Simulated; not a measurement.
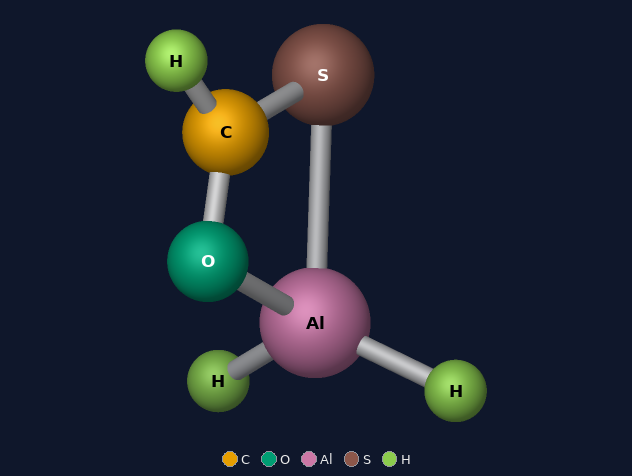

Computed geometry: PBE0-D4/def2-TZVP optimisation. No frequency run is at hand to confirm it as a minimum. Method: RKS PBE0-D4/def2-TZVP.

Give the dipole moment at this level.

1.79 D.

What is the dispersion correction?

−13.0 kJ/mol.

The PBE0-D4/def2-TZVP run behind this (7 atoms in its input) took 33 s of wall time on 2 threads of Arm Neoverse V1. The host was shared with other jobs. The program was a development build.
